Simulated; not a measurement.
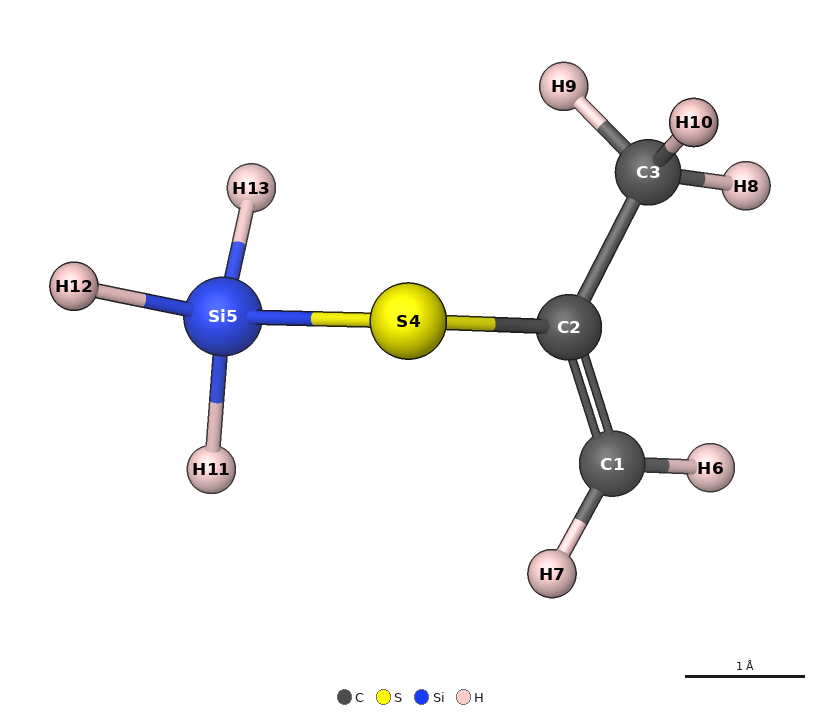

The computed structure is the end point of a PBE0-D4/def2-TZVP optimisation. No frequency run is at hand to confirm it as a minimum.

Which atoms are bonded, and how long are the bonds?

```json
{"bond": "C1–C2", "length (Å)": "1.328", "order": "double"}
{"bond": "C1–H6", "length (Å)": "1.085", "order": "single"}
{"bond": "C1–H7", "length (Å)": "1.083", "order": "single"}
{"bond": "C2–C3", "length (Å)": "1.492", "order": "single"}
{"bond": "C2–S4", "length (Å)": "1.793", "order": "single"}
{"bond": "C3–H8", "length (Å)": "1.092", "order": "single"}
{"bond": "C3–H9", "length (Å)": "1.094", "order": "single"}
{"bond": "C3–H10", "length (Å)": "1.093", "order": "single"}
{"bond": "S4–Si5", "length (Å)": "2.130", "order": "single"}
{"bond": "Si5–H11", "length (Å)": "1.485", "order": "single"}
{"bond": "Si5–H12", "length (Å)": "1.485", "order": "single"}
{"bond": "Si5–H13", "length (Å)": "1.486", "order": "single"}
```

The PBE0-D4/def2-TZVP relaxation behind this (13 atoms in its input) took 1.7 min (wall time) on 4 threads of Arm Neoverse V1. Command: `dft run in.yaml --threads 4 --pin off --events-out ev --progress --plain --max-ram 10444MiB`. The host was shared, and the program was a development build.
